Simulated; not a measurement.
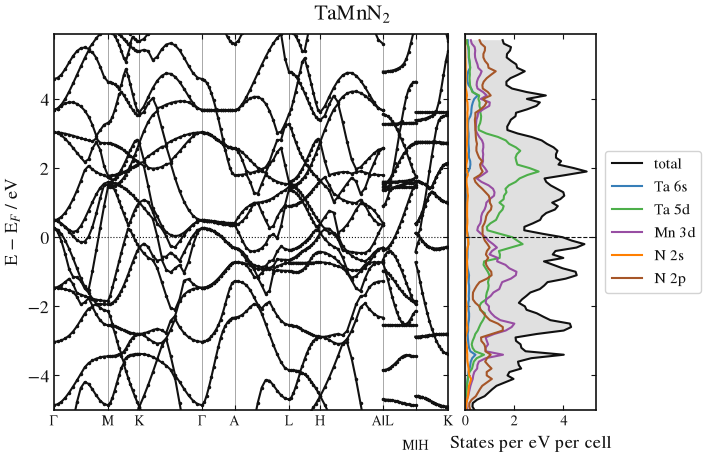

Band structure and density of states. Energies are counted from the Fermi level. The partial curves are projected on Löwdin-orthogonalised atomic shells.

Structure: TaMnN₂, space group P6/mmm, 4 atoms in the cell.

DFT PBE, scalar-relativistic, plane waves, PAW, no spin polarisation, 18×18×10 k mesh, 420 eV cutoff, Gaussian smearing of 0.1 eV.

**Does this material conduct, going by its bands?**

A metal: bands cross the Fermi level along this path.

**What is the density of states at the Fermi level?**

The density of states at the Fermi level is about 3.7 per eV and cell (mean within 0.25 eV), or 0.94 per atom.

**Which levels at Γ lie nearest to the Fermi level?**

At Γ the nearest levels lie 1.47 eV below and 0.27 eV above the Fermi level.

The run has no spin polarisation, so a magnetic state may lie lower. The structure is an invented one, so it need not be a known or stable phase. Spin-orbit coupling is left out, which matters for Ta.

The PBE single point behind this (4 atoms in its input) needed 66 s (wall time) on one thread of Intel Xeon at 2.7 GHz, with a peak memory of 0.62 GiB. The host was shared, so the time is rough. The program was a development build.
